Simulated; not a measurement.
## Geometry relaxation, with input and output: Ge64H (part 1 of 3)

Ge64H (defect cell, 65 atoms in the cell), computed with DFT, PBEsol, PAW, plane waves.

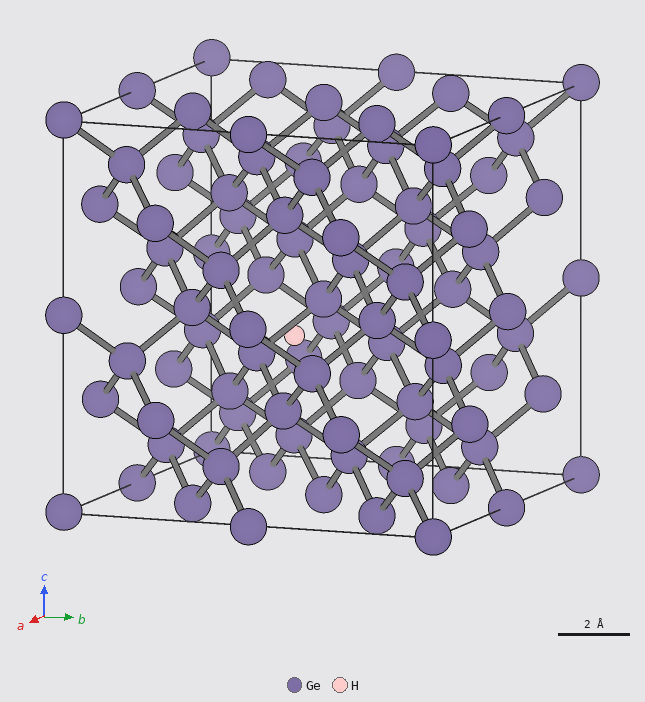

Fig. 1: The structure as given in the input (ball-and-stick view of the cell of the calculation, seen slightly off an axis). An atom can appear more than once, as a periodic image.

Input file:
```yaml
crystal:
  lattice:
    - [11.351184, 0.000000, 0.000000]
    - [0.000000, 11.351184, 0.000000]
    - [0.000000, 0.000000, 11.351184]
  atoms:
    - { symbol: Ge, position: [0.999404, 0.001375, 0.002514] }
    - { symbol: Ge, position: [0.997895, 0.000387, 0.504008] }
    - { symbol: Ge, position: [0.003462, 0.502656, 0.997773] }
    - { symbol: Ge, position: [0.003608, 0.501081, 0.501075] }
    - { symbol: Ge, position: [0.498852, 0.999268, 0.997451] }
    - { symbol: Ge, position: [0.499741, 0.002859, 0.498084] }
    - { symbol: Ge, position: [0.496253, 0.503497, 0.999084] }
    - { symbol: Ge, position: [0.496381, 0.502679, 0.497813], spin: 0.091 }
    - { symbol: Ge, position: [0.128294, 0.123108, 0.125813] }
    - { symbol: Ge, position: [0.124089, 0.121916, 0.627726] }
    - { symbol: Ge, position: [0.124806, 0.625899, 0.124678] }
    - { symbol: Ge, position: [0.125564, 0.623319, 0.627286] }
    - { symbol: Ge, position: [0.624772, 0.128238, 0.123699] }
    - { symbol: Ge, position: [0.624975, 0.124961, 0.624805] }
    - { symbol: Ge, position: [0.626317, 0.624416, 0.127633] }
    - { symbol: Ge, position: [0.621109, 0.626241, 0.626000] }
    - { symbol: Ge, position: [0.247273, 0.252113, 0.001778] }
    - { symbol: Ge, position: [0.249010, 0.247654, 0.503846], spin: 0.091 }
    - { symbol: Ge, position: [0.247672, 0.747730, 0.998264] }
    - { symbol: Ge, position: [0.250817, 0.754148, 0.499871] }
    - { symbol: Ge, position: [0.750698, 0.250569, 0.001388] }
    - { symbol: Ge, position: [0.748129, 0.247795, 0.500009] }
    - { symbol: Ge, position: [0.751173, 0.749317, 0.001200] }
    - { symbol: Ge, position: [0.750136, 0.749661, 0.498936] }
    - { symbol: Ge, position: [0.373881, 0.374000, 0.124095], spin: 0.091 }
    - { symbol: Ge, position: [0.374861, 0.376908, 0.623864], spin: 0.091 }
    - { symbol: Ge, position: [0.373208, 0.876371, 0.125566] }
    - { symbol: Ge, position: [0.375162, 0.879597, 0.623429] }
    - { symbol: Ge, position: [0.876412, 0.377529, 0.123011] }
    - { symbol: Ge, position: [0.873527, 0.376273, 0.622819] }
    - { symbol: Ge, position: [0.875587, 0.875570, 0.124124] }
    - { symbol: Ge, position: [0.873654, 0.874930, 0.624901] }
    - { symbol: Ge, position: [0.250480, 0.998672, 0.248485] }
    - { symbol: Ge, position: [0.246956, 0.000767, 0.748768] }
    - { symbol: Ge, position: [0.250934, 0.497663, 0.250630], spin: 0.091 }
    - { symbol: Ge, position: [0.250647, 0.500444, 0.751337] }
    - { symbol: Ge, position: [0.749696, 0.000476, 0.250528] }
    - { symbol: Ge, position: [0.750839, 0.998990, 0.748032] }
    - { symbol: Ge, position: [0.750778, 0.495343, 0.252287] }
    - { symbol: Ge, position: [0.751180, 0.499745, 0.751609] }
    - { symbol: Ge, position: [0.373078, 0.125975, 0.376177], spin: 0.091 }
    - { symbol: Ge, position: [0.376963, 0.123858, 0.874609] }
    - { symbol: Ge, position: [0.373190, 0.624678, 0.375430], spin: 0.091 }
    - { symbol: Ge, position: [0.376180, 0.623175, 0.878046] }
    - { symbol: Ge, position: [0.875642, 0.123489, 0.376151] }
    - { symbol: Ge, position: [0.878069, 0.122366, 0.876894] }
    - { symbol: Ge, position: [0.873130, 0.623263, 0.374853] }
    - { symbol: Ge, position: [0.877074, 0.623834, 0.876300] }
    - { symbol: Ge, position: [0.998727, 0.249707, 0.251888] }
    - { symbol: Ge, position: [0.996120, 0.247271, 0.753904] }
    - { symbol: Ge, position: [0.997789, 0.751598, 0.247123] }
    - { symbol: Ge, position: [0.999661, 0.751112, 0.749822] }
    - { symbol: Ge, position: [0.498216, 0.249946, 0.247367], spin: 0.091 }
    - { symbol: Ge, position: [0.501243, 0.249328, 0.753537] }
    - { symbol: Ge, position: [0.497665, 0.751504, 0.252256] }
    - { symbol: Ge, position: [0.499454, 0.747440, 0.751130] }
    - { symbol: Ge, position: [0.121663, 0.373573, 0.374984], spin: 0.091 }
    - { symbol: Ge, position: [0.124677, 0.376916, 0.873428] }
    - { symbol: Ge, position: [0.122743, 0.872658, 0.374480] }
    - { symbol: Ge, position: [0.126549, 0.875199, 0.874136] }
    - { symbol: Ge, position: [0.626795, 0.374226, 0.373601], spin: 0.091 }
    - { symbol: Ge, position: [0.626164, 0.374126, 0.873402] }
    - { symbol: Ge, position: [0.626167, 0.878977, 0.373116] }
    - { symbol: Ge, position: [0.625398, 0.876917, 0.874768] }
    - { symbol: H, position: [0.377538, 0.376448, 0.377914], spin: 0.091 }
  symmetry: { detect: false }
kpoints:
  mp_grid: { grid: [1, 1, 1], shift: [0.25, 0.25, 0.25] }
hamiltonian:
  xc: pbesol
magnetization:
  spin_polarized: true
scf:
  occupations: { method: fermi_dirac, width: 0.01 }
relax:
  f_tol: 0.03
  max_steps: 80
  escape_saddle: false
  adjacent_minimum: "off"
output:
  forces: true
  eigenvalues: true
  populations: true
```

Machine: 1 × NVIDIA H100 80GB HBM3, 5 threads of AMD EPYC, 65 GiB of memory available, shared host.

Launch command:
```bash
dft run in.yaml --threads 5 --pin off --max-ram 61750MiB --runs-dir r --events-out ev --progress --plain --backend cuda --devices 0, --max-vram 37GiB
```

What the program printed:
```
Pseudopotentials: kind: paw
Functional definition: PBEsol
  exchange = pbesol_x
  correlation = pbesol_c
Crystal: 65 atoms, lattice volume = 1462.593 Å³
Basis set: ecut = 420 eV, 28425 PW (Γ), exchange–correlation on 160×160×160 points (8 copies of the dense FFT grid, shifted against one another)
Bands: 539, of which v1, the nominal top of the filled ones, is band 449 counted from 1 (448 counted from 0)
Symmetry: 1 space group operations
k-points: 1
Non-local potential: Ge, projectors of the file, l = 0: 2, l = 1: 2, l = 2: 3, l = 3: 1
Non-local potential: H, projectors of the file, l = 0: 2, l = 1: 1
PAW form: soft (Blöchl's): semilocal exchange-correlation on the pseudo side does not see the compensation charge
PAW frozen core: Ge, regenerated for the run's functional, and the local potential with it (the file was generated under x = pbe(κ = 0.804, μ = 0.2195149727645171), c = pbe(β = 0.06672455060314922))
PAW one-centre angular grid: Ge, 590 points (default); XC on 64 Gauss nodes
PAW one-centre angular grid: H, 110 points (default); XC on 64 Gauss nodes
Starting moments: Σ|m| = 1.001 μB on 11 of 65 sites
Initial wavefunctions: pseudopotential atomic-orbital guess
Functional: x = pbesol(κ = 0.804, μ = 0.12345679012345678), c = pbesol(β = 0.046)
iter 1 solved again at ethr=1.72e-3 eV; its pass at ethr=3.10e-3 eV (dr2=1.54e1 eV) is discarded
SCF iter   1: F=—  HF=-272239.686585 eV  |F-HF|=—  |Δ(HF+E_count)|=         —  Δρ=1.76e-2 (↑1.73e-2 ↓1.76e-2)  dr2=1.54e1  dr2_m=1.63e-1  M=0.144 μB ∫|m|=0.182 μB  β_m=0.30  ethr=1.72e-3  ⟨swp⟩=1.0  Hψ=5069  notcnv=0
preconditioner: auto → Kerker (q_TF=auto, 2.515 Å⁻¹)  [metal: Δε(μ)=0.006 eV  Ē_g=22.199 eV  σ=0.010 eV  W_gap=0.14  n_scr=388 (ndim 8)  ℏωp=29.1 eV  f_vac=0.000  D(μ)=50.26/eV (n_scr^D=388)]
spin=Collinear: Kerker preconditioning applied to the charge; magnetization (m = ρ↑ − ρ↓) channel mixes plain (no charge-response kernel on spin).
SCF iter   2: F=—  HF=-272238.847047 eV  |F-HF|=—  |Δ(HF+E_count)|=   8.40e-1  Δρ=1.39e-2 (↑1.35e-2 ↓1.39e-2)  dr2=1.03e1  dr2_m=8.11e-2  M=0.139 μB ∫|m|=0.169 μB  β_m=0.30  ethr=1.72e-3  ⟨swp⟩=1.0  Hψ=1078  notcnv=0
SCF iter   3: F=—  HF=-272236.971939 eV  |F-HF|=—  |Δ(HF+E_count)|=    1.88e0  Δρ=6.15e-3 (↑3.86e-3 ↓6.15e-3)  dr2=1.97e0  dr2_m=6.92e-2  M=0.846 μB ∫|m|=0.857 μB  β_m=0.30  ethr=1.15e-3  ⟨swp⟩=2.0  Hψ=1324  notcnv=0  defer=85
SCF iter   4: F=—  HF=-272236.866624 eV  |F-HF|=—  |Δ(HF+E_count)|=   1.05e-1  Δρ=4.60e-3 (↑2.77e-3 ↓4.60e-3)  dr2=1.09e0  dr2_m=4.67e-2  M=0.945 μB ∫|m|=0.955 μB  β_m=0.30  ethr=2.20e-4  ⟨swp⟩=1.5  Hψ=1148  notcnv=0  defer=87
SCF iter   5: F=—  HF=-272236.917532 eV  |F-HF|=—  |Δ(HF+E_count)|=   5.09e-2  Δρ=3.15e-3 (↑2.13e-3 ↓3.15e-3)  dr2=6.62e-1  dr2_m=1.67e-2  M=0.175 μB ∫|m|=0.226 μB  β_m=0.30  ethr=1.22e-4  ⟨swp⟩=3.0  Hψ=1177  notcnv=0  defer=121
SCF iter   6: F=—  HF=-272236.892903 eV  |F-HF|=—  |Δ(HF+E_count)|=   2.46e-2  Δρ=2.58e-3 (↑1.82e-3 ↓2.58e-3)  dr2=4.93e-1  dr2_m=8.80e-3  M=0.167 μB ∫|m|=0.209 μB  β_m=0.30  ethr=7.38e-5  ⟨swp⟩=2.0  Hψ=1076  notcnv=0  defer=170
SCF iter   7: F=—  HF=-272236.947902 eV  |F-HF|=—  |Δ(HF+E_count)|=   5.50e-2  Δρ=4.25e-3 (↑1.42e-3 ↓4.25e-3)  dr2=8.04e-1  dr2_m=3.59e-2  M=0.984 μB ∫|m|=0.998 μB  β_m=0.30  ethr=5.50e-5  ⟨swp⟩=4.0  Hψ=1116  notcnv=0  defer=170
SCF iter   8: F=—  HF=-272236.873539 eV  |F-HF|=—  |Δ(HF+E_count)|=   7.44e-2  Δρ=7.70e-4 (↑4.57e-4 ↓7.70e-4)  dr2=1.78e-2  dr2_m=2.25e-3  M=0.630 μB ∫|m|=0.647 μB  β_m=0.30  ethr=5.50e-5  ⟨swp⟩=2.0  Hψ=1315  notcnv=0  defer=170
SCF iter   9: F=—  HF=-272236.875708 eV  |F-HF|=—  |Δ(HF+E_count)|=   2.17e-3  Δρ=6.68e-4 (↑2.89e-4 ↓6.68e-4)  dr2=2.34e-2  dr2_m=1.66e-3  M=0.443 μB ∫|m|=0.474 μB  β_m=0.30  ethr=1.99e-6  ⟨swp⟩=3.0  Hψ=1899  notcnv=0  defer=170
Mixer restart at iter 9: flushing history
spin-set hold released at iteration 9 (site moments contracting): the magnetisation degrees of freedom join the quasi-Newton model from the next iteration; the mixer history was flushed
SCF iter  10: F=—  HF=-272236.875835 eV  |F-HF|=—  |Δ(HF+E_count)|=   1.27e-4  Δρ=2.83e-4 (↑1.91e-4 ↓2.83e-4)  dr2=5.11e-3  dr2_m=4.42e-4  M=0.503 μB ∫|m|=0.529 μB  β_m=0.42  ethr=1.99e-6  ⟨swp⟩=2.0  Hψ=977  notcnv=0  defer=170
preconditioner: auto → Resta (q_TF=auto, 2.515 Å⁻¹)  ε∞=2.7  [insulator: Δε(μ)=0.541 eV  Ē_g=22.316 eV  σ=0.010 eV  W_gap=0.51  n_scr=388 (ndim 8)  ℏωp=29.1 eV  f_vac=0.058  D(μ)=63.42/eV (n_scr^D=514)  ε∞_Penn≈2.7]
spin=Collinear: Resta preconditioning applied to the charge; magnetization (m = ρ↑ − ρ↓) channel mixes plain (no charge-response kernel on spin).
SCF iter  11: F=—  HF=-272236.876484 eV  |F-HF|=—  |Δ(HF+E_count)|=   6.49e-4  Δρ=1.52e-4 (↑9.32e-5 ↓1.52e-4)  dr2=4.52e-4  dr2_m=9.97e-5  M=0.564 μB ∫|m|=0.588 μB  β_m=0.65  ethr=5.70e-7  ⟨swp⟩=2.0  Hψ=1034  notcnv=0  defer=170
SCF iter  12: F=—  HF=-272236.876895 eV  |F-HF|=—  |Δ(HF+E_count)|=   4.11e-4  Δρ=8.42e-5 (↑4.01e-5 ↓8.42e-5)  dr2=1.22e-3  dr2_m=1.72e-5  M=0.567 μB ∫|m|=0.595 μB  β_m=0.65  ethr=5.04e-8  ⟨swp⟩=2.5  Hψ=1167  notcnv=0  defer=170
SCF iter  13: F=—  HF=-272236.876888 eV  |F-HF|=—  |Δ(HF+E_count)|=   6.65e-6  Δρ=1.05e-4 (↑3.11e-5 ↓1.05e-4)  dr2=3.41e-4  dr2_m=4.92e-5  M=0.614 μB ∫|m|=0.641 μB  β_m=0.80  ethr=5.04e-8  ⟨swp⟩=2.0  Hψ=1130  notcnv=0  defer=170
SCF iter  14: F=—  HF=-272236.876931 eV  |F-HF|=—  |Δ(HF+E_count)|=   4.31e-5  Δρ=8.47e-5 (↑2.20e-5 ↓8.47e-5)  dr2=2.37e-4  dr2_m=2.97e-5  M=0.636 μB ∫|m|=0.663 μB  β_m=0.90  ethr=3.80e-8  ⟨swp⟩=2.5  Hψ=1066  notcnv=0  defer=170
SCF iter  15: F=—  HF=-272236.876958 eV  |F-HF|=—  |Δ(HF+E_count)|=   2.63e-5  Δρ=4.43e-5 (↑1.35e-5 ↓4.43e-5)  dr2=9.65e-5  dr2_m=8.43e-6  M=0.659 μB ∫|m|=0.688 μB  β_m=0.83  ethr=2.65e-8  ⟨swp⟩=2.5  Hψ=1120  notcnv=0  defer=170
SCF iter  16: F=—  HF=-272236.876960 eV  |F-HF|=—  |Δ(HF+E_count)|=   2.22e-6  Δρ=1.64e-5 (↑4.91e-6 ↓1.64e-5)  dr2=1.43e-5  dr2_m=1.04e-6  M=0.672 μB ∫|m|=0.703 μB  β_m=0.70  ethr=2.51e-9  ⟨swp⟩=8.5  Hψ=4625  notcnv=0
SCF iter  17: F=-272236.876960 eV  HF=-272236.876961 eV  |F-HF|=5.12e-7  |Δ(HF+E_count)|=   6.49e-7  Δρ=3.97e-6 (↑1.93e-6 ↓3.97e-6)  dr2=8.15e-7  dr2_m=7.05e-8  M=0.675 μB ∫|m|=0.706 μB  ethr=1.59e-9  ⟨swp⟩=3.5  Hψ=2459  notcnv=0
SCF 1 converged in 17 iterations: F = -272236.876960 eV  dr2 = 8.15e-7
  greatest PAW one-centre occupation: 0.998 electrons in one spin orbital (limit 2), on the Ge atom at site 7 (counted from 0), in its partial waves of l = 2
relax step   1: F+E_penalty+E_count = -272236.87696004 eV  Δ(F+E_penalty+E_count) = +0.000e0 eV  max|allowed force component| = 7.367e-1 eV/Å  Δτ_max = 0.0000 Å  (17 SCF iters, dr2 threshold 2.25e-5 eV, accepted)
Initial density: handed on by an earlier stage of this run
Starting moments: Σ|m| = 1.001 μB on 11 of 65 sites; this step starts from the density that it was given
Initial wavefunctions: those handed on with the density
preconditioner: auto → Kerker (q_TF=auto, 2.515 Å⁻¹)  [metal: Δε(μ)=0.014 eV  Ē_g=22.332 eV  σ=0.010 eV  W_gap=0.34  n_scr=388 (ndim 8)  ℏωp=29.1 eV  f_vac=0.061  D(μ)=57.65/eV (n_scr^D=460)]
spin=Collinear: Kerker preconditioning applied to the charge; magnetization (m = ρ↑ − ρ↓) channel mixes plain (no charge-response kernel on spin).
relax step   2: F+E_penalty+E_count = -272237.36516464 eV  Δ(F+E_penalty+E_count) = -4.882e-1 eV  max|allowed force component| = 1.577e-1 eV/Å  Δτ_max = 0.0893 Å  (12 SCF iters, dr2 threshold 3.39e-5 eV, accepted)
preconditioner: auto → Kerker (q_TF=auto, 2.515 Å⁻¹)  [metal: Δε(μ)=0.007 eV  Ē_g=22.335 eV  σ=0.010 eV  W_gap=0.17  n_scr=388 (ndim 8)  ℏωp=29.1 eV  f_vac=0.060  D(μ)=56.06/eV (n_scr^D=460)]
spin=Collinear: Kerker preconditioning applied to the charge; magnetization (m = ρ↑ − ρ↓) channel mixes plain (no charge-response kernel on spin).
relax step   3: F+E_penalty+E_count = -272237.39669404 eV  Δ(F+E_penalty+E_count) = -3.153e-2 eV  max|allowed force component| = 1.314e-1 eV/Å  Δτ_max = 0.1023 Å  (14 SCF iters, dr2 threshold 1.55e-6 eV, accepted)
preconditioner: auto → Kerker (q_TF=auto, 2.515 Å⁻¹)  [metal: Δε(μ)=0.003 eV  Ē_g=22.327 eV  σ=0.010 eV  W_gap=0.08  n_scr=388 (ndim 8)  ℏωp=29.1 eV  f_vac=0.060  D(μ)=53.52/eV (n_scr^D=436)]
spin=Collinear: Kerker preconditioning applied to the charge; magnetization (m = ρ↑ − ρ↓) channel mixes plain (no charge-response kernel on spin).
the starting moments were not kept: the SCF closed with an absolute magnetisation of 7.3e-2 μB, where they sum to 1.001 μB in size (11 sites). That is at most 0.1 of that sum.
relax step   4: F+E_penalty+E_count = -272237.41118762 eV  Δ(F+E_penalty+E_count) = -1.449e-2 eV  max|allowed force component| = 9.973e-2 eV/Å  Δτ_max = 0.1101 Å  (8 SCF iters, dr2 threshold 1.08e-6 eV, accepted)
preconditioner: auto → Kerker (q_TF=auto, 2.515 Å⁻¹)  [metal: Δε(μ)=0.003 eV  Ē_g=22.326 eV  σ=0.010 eV  W_gap=0.07  n_scr=388 (ndim 8)  ℏωp=29.1 eV  f_vac=0.060  D(μ)=51.12/eV (n_scr^D=388)]
spin=Collinear: Kerker preconditioning applied to the charge; magnetization (m = ρ↑ − ρ↓) channel mixes plain (no charge-response kernel on spin).
the starting moments were not kept: the SCF closed with an absolute magnetisation of 6.5e-2 μB, where they sum to 1.001 μB in size (11 sites). That is at most 0.1 of that sum.
relax step   5: F+E_penalty+E_count = -272237.42036753 eV  Δ(F+E_penalty+E_count) = -9.180e-3 eV  max|allowed force component| = 9.691e-2 eV/Å  Δτ_max = 0.0422 Å  (6 SCF iters, dr2 threshold 5.73e-6 eV, accepted)
preconditioner: auto → Kerker (q_TF=auto, 2.515 Å⁻¹)  [metal: Δε(μ)=0.003 eV  Ē_g=22.337 eV  σ=0.010 eV  W_gap=0.06  n_scr=388 (ndim 8)  ℏωp=29.1 eV  f_vac=0.060  D(μ)=49.80/eV (n_scr^D=388)]
spin=Collinear: Kerker preconditioning applied to the charge; magnetization (m = ρ↑ − ρ↓) channel mixes plain (no charge-response kernel on spin).
the starting moments were not kept: the SCF closed with an absolute magnetisation of 5.4e-2 μB, where they sum to 1.001 μB in size (11 sites). That is at most 0.1 of that sum.
```

The run behind this (65 atoms in its input, 3 SCF iterations) took 37 s on one NVIDIA H100 GPU, with 5 threads of AMD EPYC 7R13. The machine was shared, and the program was a development build.
